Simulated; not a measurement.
## Lattice dynamics of KBr(001) slab, 2 layers

How does KBr(001) slab, 2 layers vibrate, and is this structure a minimum?

Program: an electronic-structure code. Level of theory: DFT LDA, scalar-relativistic, plane waves, PAW; PAW set soft_1. Results are calculated unless marked as measured.

**1. Starting point**

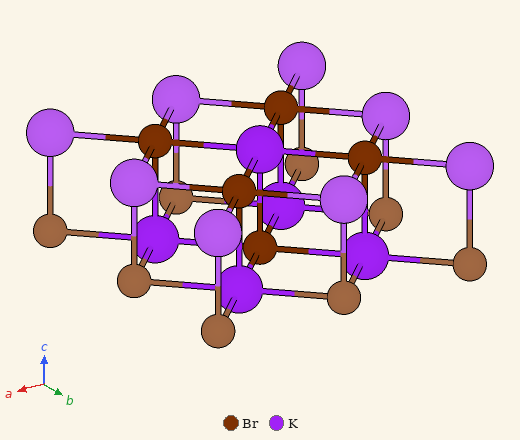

Start, viewed from a free direction; bromine brown, potassium purple. Some periodic images of atoms are drawn too.

The cell holds 4 atoms: 2 Br and 2 K. Its edges and angles: a = 4.667 Å, b = 4.667 Å, c = 16.300 Å, α = 90.0°, β = 90.0°, γ = 90.0°. Vacuum lies along c.

**2. Relaxation**

Harmonic phonons are second derivatives at a point where the forces vanish, and they are wanted at zero stress, so atoms and cell are relaxed first.

The program solves this slab on a cell height of its own, 30.4 Å, in place of the one typed.

File input.yaml:

```yaml
crystal:
  lattice:
    - [3.3, 3.3, 0.0]
    - [-3.3, 3.3, 0.0]
    - [0.0, 0.0, 16.3]
  atoms:
    - { symbol: Br, position: [0.5, 0.5, 0.398773] }
    - { symbol: Br, position: [0.0, 0.0, 0.601227] }
    - { symbol: K, position: [0.0, 0.0, 0.398773] }
    - { symbol: K, position: [0.5, 0.5, 0.601227] }
  periodic: [true, true, false]
kpoints:
  mp_grid: { grid: [4, 4, 1] }
hamiltonian:
  xc: lda
  pseudopotentials: { kind: paw, paw: { folder: soft_1 }, xc_functional: pbe }
scf:
  occupations: { method: gaussian, width: 0.02 }
output:
  forces: true
  stress: true
  eigenvalues: true
  write_density: true
  write_potential: true
  elf: true
  volumetric_format: npy
relax:
  adjacent_minimum: "off"
  f_tol: 0.005
  max_steps: 80
  cell: { stress_2d_tol: 0.02 }
```

Run with:

```sh
> dft run input.yaml --threads 8 --pin off --max-ram 16384MiB --backend cpu --events-out ev --progress --plain --runs-dir out
```

Numbers of over 12 decimals in the logs are rounded to 6 here.

The log of the run:

```text
Warning: crystal.periodic: the lattice vector that does not repeat stood 0.000° off the slab's normal, 16.300 Å along it as the deck builds it. The run solves the slab on a vector along the normal, 30.400 Å long, with every atom where it was (on the deck's vector they left 13.00 Å outside them, and the widest stretch free of ions among them is 3.30 Å). A fractional position that the run reports is one of the run's ce [...]
crystal.periodic: the lattice vector that does not repeat stood 0.000° off the slab's normal, 16.300 Å along it as the deck builds it. The run solves the slab on a vector along the normal, 30.400 Å long, with every atom where it was (on the deck's vector they left 13.00 Å outside them, and the widest stretch free of ions among them is 3.30 Å). A fractional position that the run reports is one of the run's cell, which [...]
Engine: dft, x86_64-unknown-linux-gnu
Pseudopotentials: kind: paw
Pseudopotential: Br, paw, valence charge 7, recommended cutoff 420 eV (normal), soft_1/Br.paw
Pseudopotential: K, paw, valence charge 9, recommended cutoff 420 eV (normal), soft_1/K.paw
Functional definition: SPW92
  exchange = slater_x
  correlation = pw_c
Crystal: 4 atoms, lattice volume = 662.112 Å³
Basis set: ecut = 420 eV, 12853 PW (Γ)
Bands: 20, of which v1, the nominal top of the filled ones, is band 16 counted from 1 (15 counted from 0)
Symmetry: 16 space group operations
Space group: P4/nmm (ITA 129), of the structure as read, at distance tolerance 8.7e-5 Å
k-points: 6 of 16
Non-local potential: Br, projectors of the file, l = 0: 2, l = 1: 2, l = 2: 2
Non-local potential: K, projectors of the file, l = 0: 3, l = 1: 2, l = 2: 2
PAW form: soft (Blöchl's): semilocal exchange-correlation on the pseudo side does not see the compensation charge
PAW frozen core: Br, regenerated for the run's functional, and the local potential with it (the file was generated under x = pbe(κ = 0.804, μ = 0.219515), c = pbe(β = 0.066725))
PAW frozen core: K, regenerated for the run's functional, and the local potential with it (the file was generated under x = pbe(κ = 0.804, μ = 0.219515), c = pbe(β = 0.066725))
PAW one-centre angular grid: Br, 110 points (default); XC on 64 Gauss nodes
PAW one-centre angular grid: K, 110 points (default); XC on 64 Gauss nodes
Initial density: superposition of atomic densities (neutral atoms: chi_scale 0, normalization atom)
Initial wavefunctions: pseudopotential atomic-orbital guess
Functional: x = slater, c = lda
SCF iter   1: F=—  HF=-8387.566842 eV  |F-HF|=—  |Δ(HF+E_count)|=         —  Δρ=9.73e-3  dr2=2.12e0  ethr=3.10e-3  ⟨swp⟩=15.2  Hψ=1076  notcnv=0
preconditioner: auto → Resta (q_TF=auto, 1.647 Å⁻¹)  ε∞=1.3  [insulator: Δε(μ)=5.255 eV  Ē_g=13.440 eV  σ=0.020 eV  W_gap=1.00  n_scr=50 (ndim 8)  ℏωp=7.6 eV  f_vac=0.703  D(μ)=0.00/eV (n_scr^D=0)  ε∞_Penn≈1.3  vacuum switching on, ρ_ref=1.3e-2 e/Å³]
SCF iter   2: F=—  HF=-8386.768485 eV  |F-HF|=—  |Δ(HF+E_count)|=   7.98e-1  Δρ=3.54e-3  dr2=1.25e-1  ethr=3.10e-3  ⟨swp⟩=3.3  Hψ=340  notcnv=0
SCF iter   3: F=—  HF=-8386.748932 eV  |F-HF|=—  |Δ(HF+E_count)|=   1.96e-2  Δρ=1.44e-3  dr2=2.34e-2  ethr=3.90e-4  ⟨swp⟩=3.0  Hψ=180  notcnv=0
SCF iter   4: F=—  HF=-8386.750585 eV  |F-HF|=—  |Δ(HF+E_count)|=   1.65e-3  Δρ=2.10e-4  dr2=8.54e-4  ethr=7.33e-5  ⟨swp⟩=5.3  Hψ=255  notcnv=0
SCF iter   5: F=—  HF=-8386.750440 eV  |F-HF|=—  |Δ(HF+E_count)|=   1.45e-4  Δρ=8.51e-5  dr2=4.32e-5  ethr=2.67e-6  ⟨swp⟩=3.0  Hψ=254  notcnv=0
SCF iter   6: F=—  HF=-8386.750595 eV  |F-HF|=—  |Δ(HF+E_count)|=   1.55e-4  Δρ=1.72e-5  dr2=1.16e-6  ethr=1.35e-7  ⟨swp⟩=2.7  Hψ=212  notcnv=0
SCF iter   7: F=-8386.750596 eV  HF=-8386.750596 eV  |F-HF|=4.35e-9  |Δ(HF+E_count)|=   8.95e-7  Δρ=2.43e-6  dr2=3.89e-8  ethr=3.13e-10  ⟨swp⟩=17.8  Hψ=1299  notcnv=0
SCF 1 converged in 7 iterations: F = -8386.750596 eV  dr2 = 3.89e-8
  greatest PAW one-centre occupation: 0.985 electrons in one spin orbital (limit 2), on the K atom at site 3 (counted from 0), in its partial waves of l = 0
relax step   1: F+E_penalty+E_count = -8386.75059566 eV  Δ(F+E_penalty+E_count) = +0.000e0 eV  max|allowed force component| = 1.902e-1 eV/Å  Δτ_max = 0.0000 Å  P = -1.595 N/m  Ω = 662.112 Å³  fix = [c, alpha, beta]  reactions: c +0.000 N/m  (7 SCF iters, dr2 threshold 1.00e-7 eV, accepted)
Crystal: 4 atoms, lattice volume = 641.770 Å³
Basis set: ecut = 420 eV, 12557 PW (Γ)
Initial density: handed on by an earlier stage of this run
Initial wavefunctions: those handed on with the density
iter 1 solved again at ethr=9.91e-6 eV; its pass at ethr=3.10e-3 eV (dr2=3.17e-3 eV) is discarded
SCF iter   1: F=—  HF=-8386.830014 eV  |F-HF|=—  |Δ(HF+E_count)|=         —  Δρ=6.54e-4  dr2=3.48e-3  ethr=9.91e-6  ⟨swp⟩=3.0  Hψ=984  notcnv=0
preconditioner: auto → Resta (q_TF=auto, 1.655 Å⁻¹)  ε∞=1.3  [insulator: Δε(μ)=4.391 eV  Ē_g=13.195 eV  σ=0.020 eV  W_gap=1.00  n_scr=52 (ndim 8)  ℏωp=7.8 eV  f_vac=0.757  D(μ)=0.00/eV (n_scr^D=0)  ε∞_Penn≈1.3  vacuum switching on, ρ_ref=1.3e-2 e/Å³]
SCF iter   2: F=—  HF=-8386.830737 eV  |F-HF|=—  |Δ(HF+E_count)|=   7.23e-4  Δρ=2.68e-4  dr2=3.52e-4  ethr=9.91e-6  ⟨swp⟩=3.5  Hψ=218  notcnv=0
SCF iter   3: F=—  HF=-8386.831555 eV  |F-HF|=—  |Δ(HF+E_count)|=   8.18e-4  Δρ=1.26e-4  dr2=7.60e-5  ethr=1.10e-6  ⟨swp⟩=3.7  Hψ=245  notcnv=0
SCF iter   4: F=—  HF=-8386.831835 eV  |F-HF|=—  |Δ(HF+E_count)|=   2.79e-4  Δρ=1.92e-5  dr2=2.38e-6  ethr=2.38e-7  ⟨swp⟩=3.8  Hψ=256  notcnv=0
iter 5 did not close the SCF: its close was put off until two iterations running show no level that it waits for move by more than its bar (scf_convergence_deferred on its scf_iter line)
SCF iter   5: F=-8386.831834 eV  HF=-8386.831834 eV  |F-HF|=3.90e-8  |Δ(HF+E_count)|=   3.78e-7  Δρ=4.30e-6  dr2=8.95e-8  ethr=1.25e-9  ⟨swp⟩=16.0  Hψ=1218  notcnv=0
SCF iter   6: F=-8386.831834 eV  HF=-8386.831834 eV  |F-HF|=6.28e-10  |Δ(HF+E_count)|=   4.48e-8  Δρ=8.20e-7  dr2=3.86e-9  ethr=2.80e-10  ⟨swp⟩=8.0  Hψ=961  notcnv=0
SCF 2 converged in 6 iterations: F = -8386.831834 eV  dr2 = 3.86e-9
relax step   2: F+E_penalty+E_count = -8386.83183423 eV  Δ(F+E_penalty+E_count) = -8.124e-2 eV  max|allowed force component| = 7.224e-2 eV/Å  Δτ_max = 0.0841 Å  P = -1.155 N/m  Ω = 641.770 Å³  energy of the carried Pulay correction = +2.966e-4 eV  fix = [c, alpha, beta]  reactions: c +0.000 N/m  (6 SCF iters, dr2 threshold 4.00e-7 eV, accepted)
Crystal: 4 atoms, lattice volume = 594.771 Å³
Basis set: ecut = 420 eV, 11717 PW (Γ)
iter 1 solved again at ethr=3.65e-5 eV; its pass at ethr=3.10e-3 eV (dr2=1.17e-2 eV) is discarded
[...]
SCF iter   3: F=—  HF=-8386.883909 eV  |F-HF|=—  |Δ(HF+E_count)|=   1.26e-4  Δρ=1.35e-4  dr2=1.72e-4  ethr=2.97e-6  ⟨swp⟩=2.3  Hψ=235  notcnv=0
SCF iter   4: F=—  HF=-8386.884068 eV  |F-HF|=—  |Δ(HF+E_count)|=   1.59e-4  Δρ=2.62e-5  dr2=7.48e-6  ethr=5.36e-7  ⟨swp⟩=3.2  Hψ=261  notcnv=0
SCF iter   5: F=-8386.884069 eV  HF=-8386.884069 eV  |F-HF|=3.84e-8  |Δ(HF+E_count)|=   1.03e-6  Δρ=8.00e-6  dr2=3.10e-7  ethr=1.25e-9  ⟨swp⟩=14.5  Hψ=1322  notcnv=0
SCF 3 converged in 5 iterations: F = -8386.884069 eV  dr2 = 3.10e-7
relax step   3: F+E_penalty+E_count = -8386.88406921 eV  Δ(F+E_penalty+E_count) = -5.223e-2 eV  max|allowed force component| = 6.334e-2 eV/Å  Δτ_max = 0.0459 Å  P = +0.256 N/m  Ω = 594.771 Å³  energy of the carried Pulay correction = +1.019e-3 eV  fix = [c, alpha, beta]  reactions: c +0.000 N/m  (5 SCF iters, dr2 threshold 4.00e-7 eV, accepted)
[...]
relax step   4: F+E_penalty+E_count = -8386.88644450 eV  Δ(F+E_penalty+E_count) = -2.375e-3 eV  max|allowed force component| = 4.187e-2 eV/Å  Δτ_max = 0.0393 Å  P = +0.005 N/m  Ω = 600.293 Å³  energy of the carried Pulay correction = +9.311e-4 eV  fix = [c, alpha, beta]  reactions: c +0.000 N/m  (6 SCF iters, dr2 threshold 2.51e-7 eV, accepted)
[...]
relax step   5: F+E_penalty+E_count = -8386.88708628 eV  Δ(F+E_penalty+E_count) = -6.418e-4 eV  max|allowed force component| = 3.091e-2 eV/Å  Δτ_max = 0.0247 Å  P = +0.016 N/m  Ω = 600.188 Å³  energy of the carried Pulay correction = +9.328e-4 eV  fix = [c, alpha, beta]  reactions: c +0.000 N/m  (6 SCF iters, dr2 threshold 1.10e-7 eV, accepted)
[...]
relax step   6: F+E_penalty+E_count = -8386.88769561 eV  Δ(F+E_penalty+E_count) = -6.093e-4 eV  max|allowed force component| = 1.912e-3 eV/Å  Δτ_max = 0.0178 Å  P = -0.006 N/m  Ω = 601.210 Å³  energy of the carried Pulay correction = +9.166e-4 eV  fix = [c, alpha, beta]  reactions: c +0.000 N/m  (6 SCF iters, dr2 threshold 5.97e-8 eV, accepted)
Initial wavefunctions: pseudopotential atomic-orbital guess (no wavefunctions were taken with the density)
iter 1 solved again at ethr=1.05e-6 eV; its pass at ethr=3.10e-3 eV (dr2=3.36e-4 eV) is discarded
SCF iter   1: F=—  HF=-8386.886902 eV  |F-HF|=—  |Δ(HF+E_count)|=         —  Δρ=3.33e-5  dr2=7.53e-7  ethr=1.05e-6  ⟨swp⟩=4.3  Hψ=1382  notcnv=0
eigensolver tolerance schedule: the retry pair's looser diagonalisation over-reported the residual by 445.29 of it (diagonalisation noise at 0.18 of the residual, at the tolerance the schedule requests for it); recorded, not acted on — ethr = c·dr2/N_el stays at c = 1.0e-1
preconditioner: auto → Resta (q_TF=auto, 1.673 Å⁻¹)  ε∞=1.4  [insulator: Δε(μ)=4.469 eV  Ē_g=13.203 eV  σ=0.020 eV  W_gap=1.00  n_scr=52 (ndim 8)  ℏωp=8.0 eV  f_vac=0.757  D(μ)=0.00/eV (n_scr^D=0)  ε∞_Penn≈1.4  vacuum switching on, ρ_ref=1.3e-2 e/Å³]
SCF iter   2: F=—  HF=-8386.886937 eV  |F-HF|=—  |Δ(HF+E_count)|=   3.42e-5  Δρ=1.69e-5  dr2=1.89e-7  ethr=2.35e-9  ⟨swp⟩=3.5  Hψ=294  notcnv=0
SCF iter   3: F=—  HF=-8386.886937 eV  |F-HF|=—  |Δ(HF+E_count)|=   2.12e-7  Δρ=1.23e-6  dr2=1.45e-8  ethr=5.90e-10  ⟨swp⟩=2.2  Hψ=195  notcnv=0
SCF iter   4: F=—  HF=-8386.886937 eV  |F-HF|=—  |Δ(HF+E_count)|=   4.97e-9  Δρ=2.59e-7  dr2=2.25e-10  ethr=4.52e-11  ⟨swp⟩=3.7  Hψ=255  notcnv=0
SCF iter   5: F=—  HF=-8386.886937 eV  |F-HF|=—  |Δ(HF+E_count)|=  1.64e-10  Δρ=1.08e-7  dr2=3.72e-11  ethr=1.00e-12  ⟨swp⟩=2.0  Hψ=199  notcnv=0
SCF iter   6: F=—  HF=-8386.886937 eV  |F-HF|=—  |Δ(HF+E_count)|=  6.18e-11  Δρ=2.70e-8  dr2=6.40e-12  ethr=1.00e-12  ⟨swp⟩=1.2  Hψ=121  notcnv=0
SCF iter   7: F=-8386.886937 eV  HF=-8386.886937 eV  |F-HF|=2.00e-11  |Δ(HF+E_count)|=  7.28e-12  Δρ=6.52e-9  dr2=3.26e-13  ethr=1.00e-12  ⟨swp⟩=9.3  Hψ=749  notcnv=0
SCF 7 converged in 7 iterations: F = -8386.886937 eV  dr2 = 3.26e-13
relax step   7: F+E_penalty+E_count = -8386.88693681 eV  Δ(F+E_penalty+E_count) = +7.588e-4 eV  max|allowed force component| = 1.883e-3 eV/Å  Δτ_max = 0.0000 Å  P = -0.009 N/m  Ω = 601.210 Å³  fix = [c, alpha, beta]  reactions: c +0.000 N/m  stress off target by 8.61e-3 N/m on what of the cell is left free  SCF on the basis re-selected at this cell (its energy is not comparable with the rows above)  (7 SCF iters)
basis re-selected at this cell: Δ(F+E_penalty+E_count) = +7.588e-4 eV, ΔP = -0.002 N/m vs the last step (what re-selecting the basis moved, of the pressure what is left beyond the Pulay correction that the steps carried, after the strain that the cell walked since its last selection, with what the two solves' SCF thresholds leave and, on support functions, any second-order correction that the steps lacked; it is no measure of the basis error at this ecutwfc). The dense FFT grid was sized anew with the basis: this SCF ran on 30×30×216 points, the steps before it on 32×32×216, so part of this shift can come from that change (see relax.cell in the input reference). [rest of the remark cut]
WARN: The output density's exchange-correlation potential varies sharply where the density is thin. Do not read a vacuum level from v_tot or v_xc, or from such a field of the output density. On a cell that repeats whose density bears no net charge and no dipole along the vacuum's axis use v_es (v_loc + v_h of the components); under efield.dipole_correction with no amplitude use v_es + v_field, which holds any externa [...]
SCF converged after 7 iterations
Free energy (F): -8386.886937 eV
Harris-Foulkes:  -8386.886937 eV  (|F-HF|=2.00e-11)
Internal energy: -8386.886937 eV  (E = F + TS)
E sigma→0 (E₀):  -8386.886937 eV
Fermi energy:    -3.961590 eV
--- Per-component energies (eV) ---
  E_band       = -497.532852
  E_kinetic    = 775.849611
  E_local      = -28228.749218  (includes V_loc(G=0)·N_el)
  E_nonlocal   = 137.490971
  E_hartree    = 13720.912224
  E_xc         = -657.898777
  E_vxc        = -549.572467  (∫ρ·V_xc dr)
  E_paw        = -5938.860008  (= ΣΔE_a)
  E_vpaw       = -74.376162  (= ΣTr[D̂ρ^β])
  E_aug_tail   = -0.000008  (compensation charges beyond the density's cutoff)
  E_ewald      = 11803.440246
  E_core_change = 0.928023  (= ΣΔE_core)
  E_smearing   = -0.000000  (= −TS)
  E_closure    = -0.000000  (closes the sum)
  Σ components = -8386.886937   (vs F -8386.886937, Δ=0.00e0)
--- Forces (eV/Å), atoms counted from 1 ---
  atom   1  Br     0.00000000    -0.00000000     0.00035146
  atom   2  Br     0.00000000     0.00000000    -0.00035146
  atom   3  K      0.00000000     0.00000000     0.00188281
  atom   4  K      0.00000000    -0.00000000    -0.00188281
  max |Σ_I F_I| component: 1.19e-22 eV/Å
--- 2D stress c σ (N/m, compression-positive) ---
       -0.008607       0.000000       0.000000
        0.000000      -0.008607       0.000000
        0.000000       0.000000       0.000000
  P = ½ c Tr σ = -0.0086 N/m
--- Band table (eV; the first three rows and the last of 6) ---
  k-point 0: bands = [... 12 lower, -6.3511, -6.3511, -6.1963, -6.1963, -1.7269 (-1.7269°), -0.8543 (-0.8547°), -0.4977, 0.0299]
  k-point 1: bands = [... 12 lower, -6.6425, -6.4782, -6.4345, -6.3763, -0.9284 (-0.9284°), -0.4515 (-0.4518°), 0.3633, 0.5163]
  k-point 2: bands = [... 12 lower, -6.5719, -6.5719, -6.5675, -6.5675, 0.3753, 0.3753, 0.5501, 0.5501]
  k-point 5: bands = [... 12 lower, -6.6566, -6.6566, -6.4892, -6.4892, -0.1421, -0.1421, 1.2370, 1.2370]
  ° read free of the cell's end (the report's vacuum.weakly_bound_levels)
--- Relaxed structure (6 steps of the walk, 6 accepted, 1 SCFs on fresh bases) ---
  F+E_penalty+E_count = -8386.88693681 eV   max|allowed force component| = 1.883e-3 eV/Å   (the final SCF, on the basis selected at the relaxed cell)
  cell:  # Å, volume = 601.2103 Å³
    - [3.144571, 3.144571, 0.0]
    - [-3.144571, 3.144571, 0.0]
    - [0.0, 0.0, 30.4000004]
  atoms:
    - { symbol: Br, position: [0.5, 0.5, 0.215057] }
    - { symbol: Br, position: [0, 0, 0.321127] }
    - { symbol: K, position: [0, 0, 0.216959] }
    - { symbol: K, position: [0.5, 0.5, 0.319225] }
```

Elapsed: 7.1 s, on 8 threads of AMD EPYC 7B13 (Zen 3), shared host; peak memory 0.87 GiB.

The steps of the relaxation:

```csv
step,energy less that of the first step (eV),largest force component (eV/Å),volume (Å³)
1,0.0000,0.1902,662.11
2,-0.0812,0.0722,641.77
3,-0.1335,0.0633,594.77
4,-0.1358,0.0419,600.29
5,-0.1365,0.0309,600.19
6,-0.1371,0.0019,601.21
7*,-0.1363,0.0019,601.21
```

Relaxation steps marked * repeat the geometry before them on a plane-wave basis chosen anew for their cell, so energy and pressure can jump there.

Forces are held to the 16 operations that the run works with; a distortion that breaks them can't arise in this run.

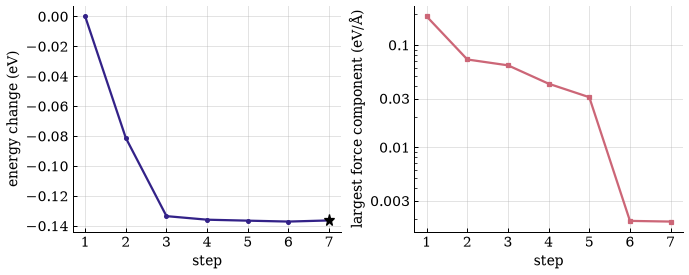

Energy and largest force along the relaxation. Stars mark steps on a basis chosen anew.

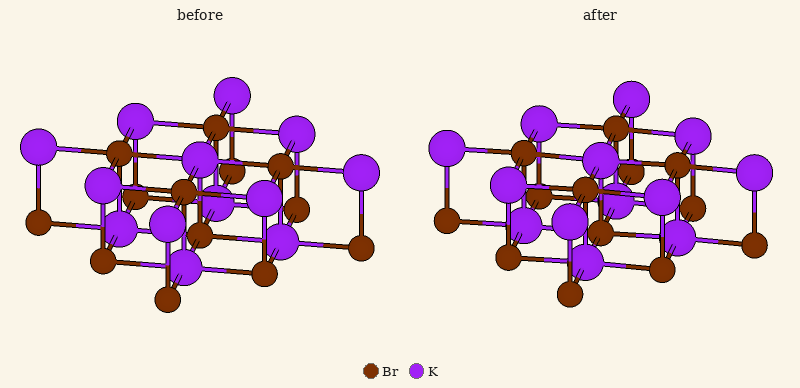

The structure before and after the relaxation, drawn at the same scale.

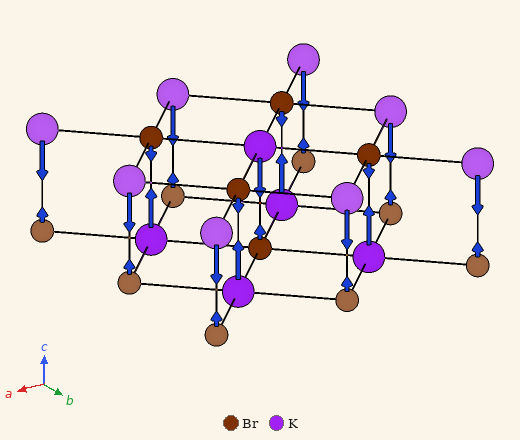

Displacements in the relaxation, exaggerated, measured against the changing cell; the longest in the cell stands for 0.10 Å. Some periodic images of atoms are drawn too.

```csv
cell as run,before,after,change
a (Å),4.667,4.447,-4.7 %
b (Å),4.667,4.447,-4.7 %
```

The atoms that moved most (Å, along periodic axes as changes of fractional coordinates times the final cell, across vacuum about the mean position):

```csv
atom,dx,dy,dz,length
K3,0.000,0.000,0.096,0.096
K4,0.000,0.000,-0.096,0.096
Br2,0.000,0.000,-0.038,0.038
Br1,0.000,0.000,0.038,0.038
```

Final coordinates:

```xyz
4
Lattice="3.1446 3.1446 0.0000 -3.1446 3.1446 0.0000 0.0000 0.0000 30.4000" Properties=species:S:1:pos:R:3
Br    0.0000    3.1446    6.5377
Br    0.0000    0.0000    9.7623
K     0.0000    0.0000    6.5956
K     0.0000    3.1446    9.7044
```

A gap read on the k-mesh alone can miss the band edges.

Numbers from this step:

* gap on the k-mesh: 4.469 eV
* direct gap on mesh: 4.469 eV
* area per atom: 4.944 Å²

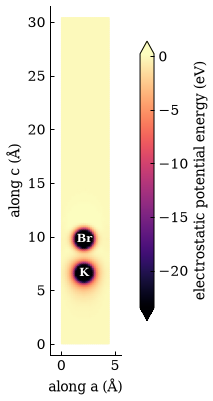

Electrostatic potential energy in the ac plane at fractional y = 0.000, with atoms of Br and K within 0.2 Å of it. With pseudopotentials it is smooth inside the atoms' cores, unlike the true potential. The map starts off the cell's origin, so that atoms lie inside it.

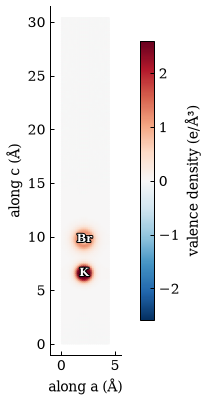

Valence density in the ac plane at fractional y = 0.000, with atoms of Br and K within 0.2 Å of it. It is the smooth field of the valence electrons, not physical close to the nuclei. The map starts off the cell's origin, so that atoms lie inside it.

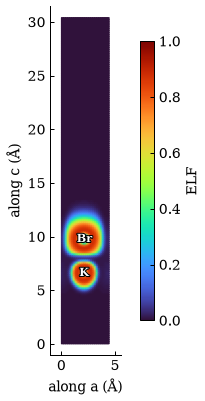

ELF in the ac plane at fractional y = 0.000, with atoms of Br and K within 0.2 Å of it. It is the smooth field of the valence electrons, not physical close to the nuclei. The map starts off the cell's origin, so that atoms lie inside it.

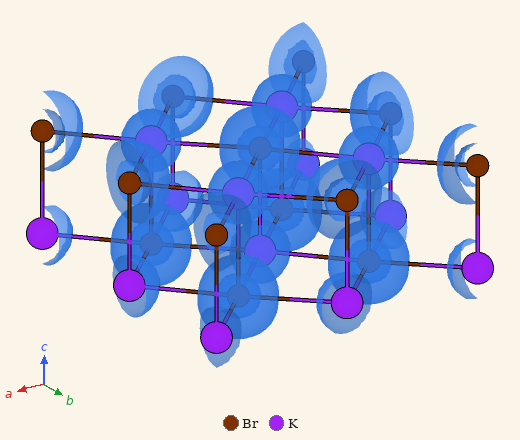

Surface of ELF = 0.81. 2×2×1 cells are drawn.

The relaxation ends with a largest force component of 0.0019 eV/Å.

(Part 1 of 2 ends here.)

[Logs are printed without paths, hosts, clocks, repeated set-up lines and the standing remarks that a program may print on its own settings, such as how far it seeks lower states.]

[Hosts, paths, dates, database ids (printed as entryN), source tags and the programs' standing remarks are cut or masked in the printed files.]
